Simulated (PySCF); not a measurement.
# NMR shielding calculation of C5H2F4O2

The run: NMR shielding calculation of C5H2F4O2. Method and program: GIAO LC-wPBE/pcSseg-1 NMR shielding, non-relativistic, gas phase (PySCF 2.14.0).

The run did not end well. The geometry comes from this level: GFN2-xTB.

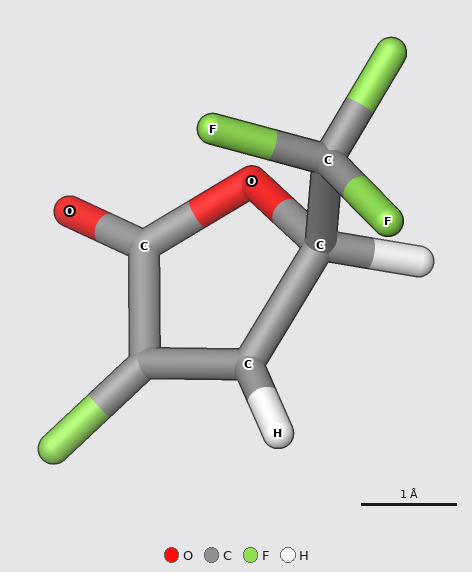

Fig. 1: The structure as given in the input (stick view, seen at a tilt). Bond lengths as drawn: C–C 1.33 to 1.55 Å, C–F 1.32 to 1.34 Å, C–H 1.07 to 1.10 Å and C–O 1.19 to 1.41 Å.

**The input**
```
{"job": {"kind": "nmr", "xc": "LC-wPBE", "basis": "pcSseg-1", "pop": false, "scf": {"max_cycle": 2}}, "charge": 0, "multiplicity": 1}
O      2.562614    -0.165428     1.549101
C      1.665467    -0.133965     0.773208
O      0.556498    -0.924021     0.852803
C     -0.338120    -0.651995    -0.200283
C     -1.670019    -0.128008     0.382001
F     -2.513860     0.191159    -0.607618
F     -1.490121     0.966555     1.118594
F     -2.275888    -1.035251     1.140674
C      0.324584     0.392811    -1.045276
C      1.479337     0.698611    -0.459038
F      2.383524     1.574749    -0.847680
H     -0.565519    -1.580765    -0.741252
H     -0.122885     0.796037    -1.932962
```

The first line tells a small driver script what to run in PySCF; the rest is the geometry in Å.

Machine: 1 CPU thread, shared host.

Launch command:
```bash
OMP_NUM_THREADS=1 python <driver script> task.json out
```

**The program's output**
```
final grid: 135616 points
cycle   1  E = -740.6254341455  dE =  2.855e+00  |g| = 1.510e+00  |ddm| = 3.392e+00
cycle   2  E = -740.4371800414  dE =  1.883e-01  |g| = 1.965e+00  |ddm| = 1.984e+00
SCF not converged, last energy = -740.4371800414
```

**What the run reported**

```tsv
quantity	value
outcome	not converged
total energy	−740.437180 hartree
HOMO	−7.92 eV
LUMO	−1.89 eV
dipole moment	1.88 D
wall time	10 s
peak memory	0.78 GiB
```

Some settings of this run were drawn to be unusual or wrong. The run did not converge. At least one of its steps failed, so the values that rest on that step are not results.

Hardware used: one thread of Arm Neoverse V1. The machine was shared with other jobs.
